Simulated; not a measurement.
# interstitial Cu in Si: molecular dynamics

Aim: see whether the interstitial stays in its void or moves on. The start is relaxed first. Runs: 180 steps of 2 fs at constant energy, with velocities drawn for 1200 K; 200 steps of 3 fs under a Nosé-Hoover thermostat at 840 K. The host cell (diamond) has 16 atoms, cell charge +1; the extra atom is the last.

Program: an electronic-structure code. Level of theory: DFT PBE, plane waves, PAW, scalar-relativistic, no spin polarisation. These are calculated values, not measurements.

**1. The starting structure**

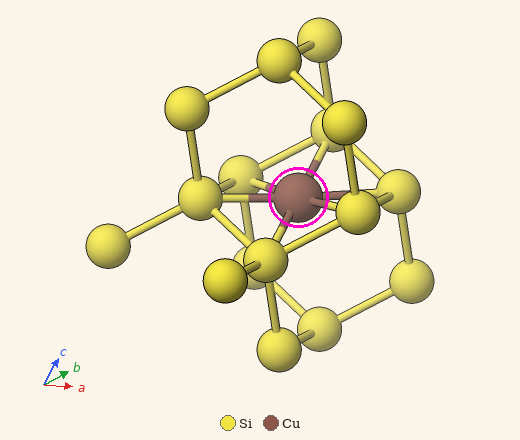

Start, viewed from a free direction; silicon yellow, copper brown. Each atom of the cell is drawn once, at one copy chosen for all pictures, so bonds across the cell's faces may be missing. Ringed: Cu17.

Structure file:

```xyz
17
Lattice="0.0000 5.4300 5.4300 5.4300 0.0000 5.4300 5.4300 5.4300 0.0000" Properties=species:S:1:pos:R:3 pbc="T T T"
Si    0.0000    0.0000    0.0000
Si    1.3575    1.3575    1.3575
Si    2.7150    2.7150    0.0000
Si    4.0725    4.0725    1.3575
Si    2.7150    0.0000    2.7150
Si    4.0725    1.3575    4.0725
Si    5.4300    2.7150    2.7150
Si    6.7875    4.0725    4.0725
Si    0.0000    2.7150    2.7150
Si    1.3575    4.0725    4.0725
Si    2.7150    5.4300    2.7150
Si    4.0725    6.7875    4.0725
Si    2.7150    2.7150    5.4300
Si    4.0725    4.0725    6.7875
Si    5.4300    5.4300    5.4300
Si    6.7875    6.7875    6.7875
Cu    7.4006    7.4491    8.8175
```

**2. Preparing the start**

Contents of input.yaml:

```yaml
accuracy: low
crystal:
  lattice:
    - [0.0, 5.43, 5.43]
    - [5.43, 0.0, 5.43]
    - [5.43, 5.43, 0.0]
  atoms:
    - { symbol: Si, position: [0.0, 0.0, 0.0] }
    - { symbol: Si, position: [0.125, 0.125, 0.125] }
    - { symbol: Si, position: [0.0, 0.0, 0.5] }
    - { symbol: Si, position: [0.125, 0.125, 0.625] }
    - { symbol: Si, position: [0.0, 0.5, 0.0] }
    - { symbol: Si, position: [0.125, 0.625, 0.125] }
    - { symbol: Si, position: [0.0, 0.5, 0.5] }
    - { symbol: Si, position: [0.125, 0.625, 0.625] }
    - { symbol: Si, position: [0.5, 0.0, 0.0] }
    - { symbol: Si, position: [0.625, 0.125, 0.125] }
    - { symbol: Si, position: [0.5, 0.0, 0.5] }
    - { symbol: Si, position: [0.625, 0.125, 0.625] }
    - { symbol: Si, position: [0.5, 0.5, 0.0] }
    - { symbol: Si, position: [0.625, 0.625, 0.125] }
    - { symbol: Si, position: [0.5, 0.5, 0.5] }
    - { symbol: Si, position: [0.625, 0.625, 0.625] }
    - { symbol: Cu, position: [0.8163881, 0.8074608, 0.5554581] }
total_charge: 1
basis:
  ecutwfc: 420.0
kpoints:
  mp_grid: { grid: [2, 2, 2] }
hamiltonian:
  xc: pbe
  pseudopotentials: { kind: paw, paw: { folder: soft_1 } }
scf:
  occupations: { method: fermi_dirac, width: 0.05 }
  lower_state_search: "off"
relax:
  f_tol: 0.08
  max_steps: 25
  adjacent_minimum: "off"
```

Run with:

```
> dft run input.yaml --threads 1 --pin off --max-ram 3072MiB --backend cpu --events-out ev --progress --plain --runs-dir out
```

What it wrote, shortened:

```text
Warning: RAYON_NUM_THREADS=1 ignored (pool sized by the plan → 1); use --threads N
[...]
Pseudopotentials: kind: paw
Pseudopotential: Si, paw, valence charge 4, recommended cutoff 420 eV (normal), <dir>
Pseudopotential: Cu, paw, valence charge 19, recommended cutoff 420 eV (normal), <dir>
Functional definition: PBE
[...]
Crystal: 17 atoms, lattice volume = 320.206 Å³
Basis set: ecut = 420 eV, 6231 PW (Γ), exchange–correlation on 108×108×108 points (8 copies of the dense FFT grid, shifted against one another)
Bands: 58, of which v1, the nominal top of the filled ones, is band 41 counted from 1 (40 counted from 0)
Symmetry: 1 space group operations
Space group: P1 (ITA 1), of the structure as read, at distance tolerance 6.8e-5 Å
k-points: 8
[...]
relax step   1: F+E_penalty+E_count = -16801.90353346 eV  Δ(F+E_penalty+E_count) = +0.000e0 eV  max|allowed force component| = 2.065e0 eV/Å  Δτ_max = 0.0000 Å  (9 SCF iters, dr2 threshold 1.00e-4 eV, accepted)
[...]
relax step   3: F+E_penalty+E_count = -16802.52052930 eV  Δ(F+E_penalty+E_count) = -1.372e-1 eV  max|allowed force component| = 1.206e-1 eV/Å  Δτ_max = 0.1083 Å  (6 SCF iters, dr2 threshold 4.72e-5 eV, accepted)
[...]
relax step   4: F+E_penalty+E_count = -16802.52607783 eV  Δ(F+E_penalty+E_count) = -5.549e-3 eV  max|allowed force component| = 8.138e-2 eV/Å  Δτ_max = 0.0510 Å  (7 SCF iters, accepted)
[...]
SCF iter   4: F=—  HF=-16802.539103 eV  |F-HF|=—  |Δ(HF+E_count)|=   2.45e-3  Δρ=4.62e-4  dr2=5.73e-4  ethr=1.20e-5  ⟨swp⟩=2.0  Hψ=734  notcnv=0  defer=55
```

**3. The log goes on: start relaxed**

Output, continued:

```text
SCF iter   5: F=—  HF=-16802.539067 eV  |F-HF|=—  |Δ(HF+E_count)|=   3.67e-5  Δρ=1.41e-4  dr2=6.06e-5  ethr=6.99e-7  ⟨swp⟩=2.0  Hψ=548  notcnv=0  defer=55
SCF iter   6: F=—  HF=-16802.539038 eV  |F-HF|=—  |Δ(HF+E_count)|=   2.88e-5  Δρ=2.88e-5  dr2=2.74e-6  ethr=7.39e-8  ⟨swp⟩=2.9  Hψ=747  notcnv=0  defer=55
SCF iter   7: F=—  HF=-16802.539040 eV  |F-HF|=—  |Δ(HF+E_count)|=   1.93e-6  Δρ=1.04e-5  dr2=3.20e-7  ethr=3.34e-9  ⟨swp⟩=2.0  Hψ=682  notcnv=0  defer=55
SCF iter   8: F=-16802.539040 eV  HF=-16802.539040 eV  |F-HF|=6.47e-9  |Δ(HF+E_count)|=   1.74e-7  Δρ=1.58e-6  dr2=9.40e-9  ethr=1.22e-10  ⟨swp⟩=4.5  Hψ=1457  notcnv=0
SCF 5 converged in 8 iterations: F = -16802.539040 eV  dr2 = 9.40e-9
relax step   5: F+E_penalty+E_count = -16802.53903992 eV  Δ(F+E_penalty+E_count) = -1.296e-2 eV  max|allowed force component| = 1.687e-1 eV/Å  Δτ_max = 0.1516 Å  (8 SCF iters, accepted)
SCF iter   1: F=—  HF=-16802.559651 eV  |F-HF|=—  |Δ(HF+E_count)|=         —  Δρ=4.68e-3  dr2=5.69e-2  ethr=7.40e-4  ⟨swp⟩=4.6  Hψ=1529  notcnv=0  defer=53
preconditioner: auto → Kerker (q_TF=auto, 2.174 Å⁻¹)  [metal: Δε(μ)=0.012 eV  Ē_g=7.814 eV  σ=0.050 eV  W_gap=0.06  n_scr=58 (ndim 8)  ℏωp=17.9 eV  f_vac=0.000  D(μ)=2.59/eV (n_scr^D=14)]
SCF iter   2: F=—  HF=-16802.557299 eV  |F-HF|=—  |Δ(HF+E_count)|=   2.35e-3  Δρ=3.22e-3  dr2=2.64e-2  ethr=6.94e-5  ⟨swp⟩=2.0  Hψ=723  notcnv=0  defer=55
SCF iter   3: F=—  HF=-16802.558141 eV  |F-HF|=—  |Δ(HF+E_count)|=   8.42e-4  Δρ=3.26e-3  dr2=2.68e-2  ethr=3.22e-5  ⟨swp⟩=2.0  Hψ=781  notcnv=0  defer=55
SCF iter   4: F=—  HF=-16802.553391 eV  |F-HF|=—  |Δ(HF+E_count)|=   4.75e-3  Δρ=3.99e-4  dr2=4.50e-4  ethr=3.22e-5  ⟨swp⟩=2.0  Hψ=594  notcnv=0  defer=55
SCF iter   5: F=—  HF=-16802.553399 eV  |F-HF|=—  |Δ(HF+E_count)|=   8.25e-6  Δρ=2.32e-4  dr2=1.85e-4  ethr=5.49e-7  ⟨swp⟩=2.5  Hψ=720  notcnv=0  defer=58
SCF iter   6: F=—  HF=-16802.553409 eV  |F-HF|=—  |Δ(HF+E_count)|=   9.43e-6  Δρ=5.21e-5  dr2=1.60e-5  ethr=2.26e-7  ⟨swp⟩=2.0  Hψ=531  notcnv=0  defer=58
SCF iter   7: F=-16802.553408 eV  HF=-16802.553412 eV  |F-HF|=3.75e-6  |Δ(HF+E_count)|=   3.03e-6  Δρ=4.36e-5  dr2=6.29e-6  ethr=1.58e-8  ⟨swp⟩=4.0  Hψ=1387  notcnv=0
SCF 6 converged in 7 iterations: F = -16802.553408 eV  dr2 = 6.29e-6
relax step   6: F+E_penalty+E_count = -16802.55340792 eV  Δ(F+E_penalty+E_count) = -1.437e-2 eV  max|allowed force component| = 1.560e-1 eV/Å  Δτ_max = 0.1963 Å  (7 SCF iters, dr2 threshold 1.30e-5 eV, accepted)
SCF iter   1: F=—  HF=-16802.566558 eV  |F-HF|=—  |Δ(HF+E_count)|=         —  Δρ=2.79e-3  dr2=1.88e-2  ethr=1.98e-4  ⟨swp⟩=4.1  Hψ=1255  notcnv=0  defer=68
preconditioner: auto → Kerker (q_TF=auto, 2.174 Å⁻¹)  [metal: Δε(μ)=0.015 eV  Ē_g=7.809 eV  σ=0.050 eV  W_gap=0.08  n_scr=58 (ndim 8)  ℏωp=17.9 eV  f_vac=0.000  D(μ)=2.63/eV (n_scr^D=14)]
SCF iter   2: F=—  HF=-16802.566386 eV  |F-HF|=—  |Δ(HF+E_count)|=   1.73e-4  Δρ=2.15e-3  dr2=1.01e-2  ethr=2.29e-5  ⟨swp⟩=2.0  Hψ=677  notcnv=0  defer=68
SCF iter   3: F=—  HF=-16802.565817 eV  |F-HF|=—  |Δ(HF+E_count)|=   5.69e-4  Δρ=1.65e-3  dr2=7.10e-3  ethr=1.23e-5  ⟨swp⟩=2.0  Hψ=721  notcnv=0  defer=68
SCF iter   4: F=—  HF=-16802.564698 eV  |F-HF|=—  |Δ(HF+E_count)|=   1.12e-3  Δρ=2.27e-4  dr2=1.92e-4  ethr=8.66e-6  ⟨swp⟩=2.0  Hψ=565  notcnv=0  defer=68
SCF iter   5: F=—  HF=-16802.564708 eV  |F-HF|=—  |Δ(HF+E_count)|=   9.96e-6  Δρ=1.34e-4  dr2=6.47e-5  ethr=2.34e-7  ⟨swp⟩=2.6  Hψ=661  notcnv=0  defer=68
SCF iter   6: F=-16802.564701 eV  HF=-16802.564705 eV  |F-HF|=4.07e-6  |Δ(HF+E_count)|=   2.72e-6  Δρ=4.26e-5  dr2=1.04e-5  ethr=2.53e-8  ⟨swp⟩=3.1  Hψ=1662  notcnv=0
SCF 7 converged in 6 iterations: F = -16802.564701 eV  dr2 = 1.04e-5
relax step   7: F+E_penalty+E_count = -16802.56470080 eV  Δ(F+E_penalty+E_count) = -1.129e-2 eV  max|allowed force component| = 1.007e-1 eV/Å  Δτ_max = 0.0923 Å  (6 SCF iters, dr2 threshold 2.08e-5 eV, accepted)
SCF iter   1: F=—  HF=-16802.573635 eV  |F-HF|=—  |Δ(HF+E_count)|=         —  Δρ=4.81e-3  dr2=4.99e-2  ethr=7.33e-4  ⟨swp⟩=4.4  Hψ=1260  notcnv=0  defer=68
preconditioner: auto → Kerker (q_TF=auto, 2.174 Å⁻¹)  [metal: Δε(μ)=0.009 eV  Ē_g=7.822 eV  σ=0.050 eV  W_gap=0.05  n_scr=58 (ndim 8)  ℏωp=17.9 eV  f_vac=0.000  D(μ)=2.60/eV (n_scr^D=14)]
SCF iter   2: F=—  HF=-16802.573141 eV  |F-HF|=—  |Δ(HF+E_count)|=   4.94e-4  Δρ=3.51e-3  dr2=2.51e-2  ethr=6.08e-5  ⟨swp⟩=2.0  Hψ=702  notcnv=0  defer=68
SCF iter   3: F=—  HF=-16802.574779 eV  |F-HF|=—  |Δ(HF+E_count)|=   1.64e-3  Δρ=3.75e-3  dr2=3.08e-2  ethr=3.06e-5  ⟨swp⟩=2.0  Hψ=774  notcnv=0  defer=68
SCF iter   4: F=—  HF=-16802.569362 eV  |F-HF|=—  |Δ(HF+E_count)|=   5.42e-3  Δρ=2.83e-4  dr2=2.83e-4  ethr=3.06e-5  ⟨swp⟩=2.0  Hψ=590  notcnv=0  defer=68
SCF iter   5: F=—  HF=-16802.569409 eV  |F-HF|=—  |Δ(HF+E_count)|=   4.71e-5  Δρ=2.15e-4  dr2=1.45e-4  ethr=3.45e-7  ⟨swp⟩=2.4  Hψ=744  notcnv=0  defer=68
SCF iter   6: F=—  HF=-16802.569396 eV  |F-HF|=—  |Δ(HF+E_count)|=   1.31e-5  Δρ=4.70e-5  dr2=1.61e-5  ethr=1.77e-7  ⟨swp⟩=2.0  Hψ=562  notcnv=0  defer=68
SCF iter   7: F=—  HF=-16802.569317 eV  |F-HF|=—  |Δ(HF+E_count)|=   7.88e-5  Δρ=2.99e-5  dr2=3.41e-6  ethr=1.96e-8  ⟨swp⟩=2.2  Hψ=588  notcnv=0  defer=68
SCF iter   8: F=—  HF=-16802.569317 eV  |F-HF|=—  |Δ(HF+E_count)|=   9.53e-8  Δρ=7.05e-6  dr2=1.85e-7  ethr=4.16e-9  ⟨swp⟩=2.1  Hψ=591  notcnv=0  defer=68
SCF iter   9: F=-16802.569317 eV  HF=-16802.569317 eV  |F-HF|=4.18e-9  |Δ(HF+E_count)|=   6.96e-8  Δρ=1.86e-6  dr2=1.44e-8  ethr=1.22e-10  ⟨swp⟩=4.0  Hψ=1436  notcnv=0
SCF 8 converged in 9 iterations: F = -16802.569317 eV  dr2 = 1.44e-8
relax step   8: F+E_penalty+E_count = -16802.56931687 eV  Δ(F+E_penalty+E_count) = -4.616e-3 eV  max|allowed force component| = 5.601e-2 eV/Å  Δτ_max = 0.1183 Å  (9 SCF iters, accepted)
SCF converged after 9 iterations
Free energy (F): -16802.569317 eV
Harris-Foulkes:  -16802.569317 eV  (|F-HF|=4.18e-9)
Internal energy: -16802.550634 eV  (E = F + TS)
E sigma→0 (E₀):  -16802.559976 eV
Entropy (-TS):   -0.018683 eV (-1.099 meV/atom)
Fermi energy:    7.109712 eV
--- Per-component energies (eV) ---
  E_band       = -446.872285
  E_kinetic    = 910.560634
  E_local      = -8303.924367  (includes V_loc(G=0)·N_el)
  E_nonlocal   = 1252.265015
  E_hartree    = 3653.397429
  E_xc         = -964.775528
  E_vxc        = -843.662596  (∫ρ·V_xc dr)
  E_paw        = -10001.531118  (= ΣΔE_a)
  E_vpaw       = -768.906853  (= ΣTr[D̂ρ^β])
  E_aug_tail   = 0.001506  (compensation charges beyond the density's cutoff)
  E_ewald      = -3348.544206
  E_smearing   = -0.018683  (= −TS)
  E_closure    = -0.000000  (closes the sum)
  E_deformation_potential = 13.381798  (in the stress; not in F)
  Σ components = -16802.569317   (vs F -16802.569317, Δ=0.00e0)
--- Forces (eV/Å), atoms counted from 1 ---
  atom   1  Si     0.03021944     0.02682671    -0.02548902
  atom   2  Si     0.00648163     0.00500293    -0.02175721
  atom   3  Si     0.02368660     0.02596860     0.05129089
  atom   4  Si    -0.00934452    -0.00974126     0.00861475
  atom   5  Si    -0.00154816    -0.00961281     0.01031188
  atom   6  Si     0.02279169     0.00953928    -0.00840015
  atom   7  Si    -0.05600512     0.02004600    -0.02210369
  atom   8  Si     0.01352922    -0.04393462    -0.02123689
  atom   9  Si    -0.01191916    -0.00431431     0.00707875
  atom  10  Si     0.00768881     0.02212157    -0.00506342
  atom  11  Si     0.02179001    -0.05255811    -0.02599226
  atom  12  Si    -0.04165315     0.01768155    -0.01965593
  atom  13  Si    -0.00334591    -0.00936794     0.00820801
  atom  14  Si    -0.01673278    -0.01460852     0.01377866
  atom  15  Si    -0.00216283    -0.00673832     0.00962781
  atom  16  Si     0.01381735     0.01975276     0.04470841
  atom  17  Cu     0.00270867     0.00393414    -0.00391539
  max |Σ_I F_I| component: 5.21e-6 eV/Å
--- Relaxed structure (8 steps of the walk, 8 accepted, 0 SCFs on fresh bases) ---
  F+E_penalty+E_count = -16802.56931687 eV   max|allowed force component| = 5.601e-2 eV/Å
  atoms:
    - { symbol: Si, position: [-0.011518432567590295, -0.012669809950631399, 0.03511969653960194] }
    - { symbol: Si, position: [0.12656527900117973, 0.12573756674364142, 0.13409418921029329] }
    - { symbol: Si, position: [0.005343500691814636, 0.004828728455911287, 0.5085338577817441] }
    - { symbol: Si, position: [0.11203263151949083, 0.11230672182878942, 0.6638960521715866] }
    - { symbol: Si, position: [0.0023372200055890857, 0.4987126998318986, -0.0014151166103764379] }
    - { symbol: Si, position: [0.12680037678756595, 0.6121545407681234, 0.13382219753805646] }
    - { symbol: Si, position: [0.004885350405352373, 0.48164245839945813, 0.5083419841794969] }
    - { symbol: Si, position: [0.1334768286770477, 0.620181016840661, 0.626311501751194] }
    - { symbol: Si, position: [0.499597683538208, 0.0015769578069878554, -0.001355285717431931] }
    - { symbol: Si, position: [0.6131229109140067, 0.12583906976090373, 0.13394793118162013] }
    - { symbol: Si, position: [0.48147404678938766, 0.004683389127404264, 0.5084018817213835] }
    - { symbol: Si, position: [0.6204001913902777, 0.13288116022827162, 0.626382618392687] }
    - { symbol: Si, position: [0.4999102085281401, 0.49883992507735536, -0.0014861893654989355] }
    - { symbol: Si, position: [0.6291910135006977, 0.628493342349961, 0.11275821084217574] }
    - { symbol: Si, position: [0.5055465121535625, 0.5047994685324597, 0.48370428005055155] }
    - { symbol: Si, position: [0.6199477863818313, 0.6200403349950224, 0.6262277255785231] }
    - { symbol: Cu, position: [0.8472749922834388, 0.8474132292037828, 0.4581725647543935] }
```

Wall time 40 s (1 thread of Intel Xeon Platinum 8488C (Sapphire Rapids), shared host); peak memory 0.63 GiB.

Step by step:

```csv
step,energy from step 1 (eV/cell),largest force component (eV/Å)
1,0.0000,2.0652
2,-0.4798,0.8695
3,-0.6170,0.1206
4,-0.6225,0.0814
5,-0.6355,0.1687
6,-0.6499,0.1560
7,-0.6612,0.1007
8,-0.6658,0.0560
```

Step 1 is the start.

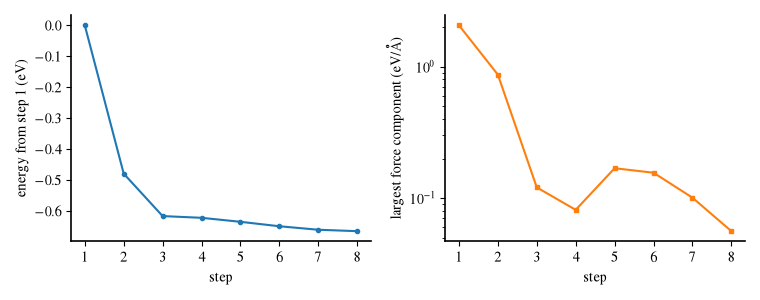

Energy and largest force along the relaxation.

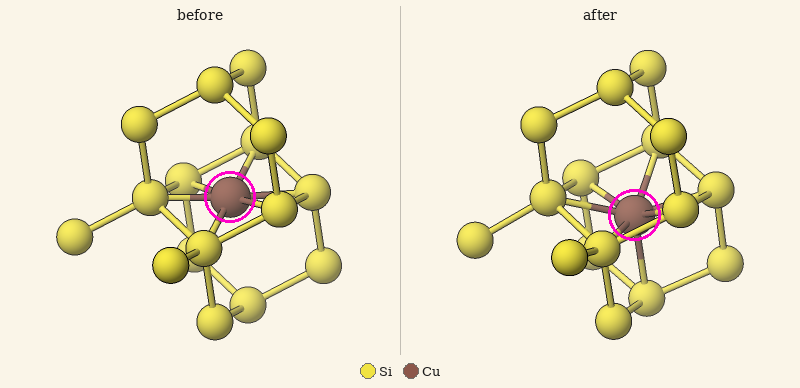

Before and after, at one scale. Each atom of the cell is drawn once, at one copy chosen for all pictures, so bonds across the cell's faces may be missing.

Largest move: Cu17, 0.61 Å.

**4. Run 1**

180 steps of 2 fs at constant energy, with velocities drawn for 1200 K, from the relaxed start.

Contents of input.yaml:

```yaml
accuracy: low
crystal:
  lattice:
    - [0.0, 5.43, 5.43]
    - [5.43, 0.0, 5.43]
    - [5.43, 5.43, 0.0]
  atoms:
    - { symbol: Si, position: [-0.01151843, -0.01266981, 0.0351197] }
    - { symbol: Si, position: [0.12656528, 0.12573757, 0.13409419] }
    - { symbol: Si, position: [0.0053435, 0.00482873, 0.50853386] }
    - { symbol: Si, position: [0.11203263, 0.11230672, 0.66389605] }
    - { symbol: Si, position: [0.00233722, 0.4987127, -0.00141512] }
    - { symbol: Si, position: [0.12680038, 0.61215454, 0.1338222] }
    - { symbol: Si, position: [0.00488535, 0.48164246, 0.50834198] }
    - { symbol: Si, position: [0.13347683, 0.62018102, 0.6263115] }
    - { symbol: Si, position: [0.49959768, 0.00157696, -0.00135529] }
    - { symbol: Si, position: [0.61312291, 0.12583907, 0.13394793] }
    - { symbol: Si, position: [0.48147405, 0.00468339, 0.50840188] }
    - { symbol: Si, position: [0.62040019, 0.13288116, 0.62638262] }
    - { symbol: Si, position: [0.49991021, 0.49883993, -0.00148619] }
    - { symbol: Si, position: [0.62919101, 0.62849334, 0.11275821] }
    - { symbol: Si, position: [0.50554651, 0.50479947, 0.48370428] }
    - { symbol: Si, position: [0.61994779, 0.62004033, 0.62622773] }
    - { symbol: Cu, position: [0.84727499, 0.84741323, 0.45817256] }
total_charge: 1
basis:
  ecutwfc: 420.0
kpoints:
  mp_grid: { grid: [2, 2, 2] }
hamiltonian:
  xc: pbe
  pseudopotentials: { kind: paw, paw: { folder: soft_1 } }
scf:
  occupations: { method: fermi_dirac, width: 0.05 }
  lower_state_search: "off"
md:
  timestep: 2
  n_steps: 180
  ensemble: nve
  temperature: 1200.0
  initial_velocities: maxwell_boltzmann
  seed: 917094
```

Run with:

```
> dft run input.yaml --threads 1 --pin off --max-ram 3072MiB --backend cpu --events-out ev --progress --plain --runs-dir out
```

What it wrote, shortened:

```text
Warning: md: disabling space-group detection — thermal motion breaks the input geometry's symmetry, so no spatial operation reduces the k-mesh or symmetrises the density; time reversal is kept, so that k and −k are solved as one point where they differ and the mesh holds both, and exact [...]
Warning: RAYON_NUM_THREADS=1 ignored (pool sized by the plan → 1); use --threads N
[...]
Pseudopotentials: kind: paw
Pseudopotential: Si, paw, valence charge 4, recommended cutoff 420 eV (normal), <dir>
Pseudopotential: Cu, paw, valence charge 19, recommended cutoff 420 eV (normal), <dir>
Functional definition: PBE
[...]
md step    14: t =    28.00 fs  T =   587.9 K  F+E_penalty+E_count = -16801.29756368 eV  E_kin = 1.215960 eV  conserved = -16800.08160378 eV  (6 SCF iters)
[...]
md step    21: t =    42.00 fs  T =   738.1 K  F+E_penalty+E_count = -16801.61048896 eV  E_kin = 1.526514 eV  conserved = -16800.08397523 eV  (3 SCF iters)
[...]
md step    28: t =    56.00 fs  T =   386.7 K  F+E_penalty+E_count = -16800.88028250 eV  E_kin = 0.799774 eV  conserved = -16800.08050878 eV  (4 SCF iters)
md step    29: t =    58.00 fs  T =   368.2 K  F+E_penalty+E_count = -16800.84209241 eV  E_kin = 0.761517 eV  conserved = -16800.08057530 eV  (3 SCF iters)
```

**5. The output, continued: dynamics from the start**

The log, continued, shortened:

```text
md step    30: t =    60.00 fs  T =   362.3 K  F+E_penalty+E_count = -16800.83006371 eV  E_kin = 0.749268 eV  conserved = -16800.08079603 eV  (8 SCF iters)
[...]
md step    48: t =    96.00 fs  T =   474.8 K  F+E_penalty+E_count = -16801.06323575 eV  E_kin = 0.982005 eV  conserved = -16800.08123051 eV  (4 SCF iters)
[...]
  atom   4  Si     0.25333156     1.67321585     1.08061814
  atom   5  Si    -0.67728278    -1.04571541     1.00739419
  atom   6  Si    -0.50521019    -0.54578789     0.80390228
  atom   7  Si     0.36894776     0.93754195    -0.56393262
  atom   8  Si     0.43856851     0.42913583     0.33227970
[...]
--- MD trajectory: 180 steps, t = 0.0 → 360.0 fs ---
  final state: T = 613.4 K   F+E_penalty+E_count = -16801.35002061 eV   E_kin = 1.268579 eV
  conserved energy: peak-to-peak 9.439e-3 eV (5.552e-4 eV/atom) over 360.0 fs
```

Wall time 13 min (1 thread of Intel Xeon Platinum 8488C (Sapphire Rapids), shared host); peak memory 0.8 GiB.

(Continued in part 2 of 3.)
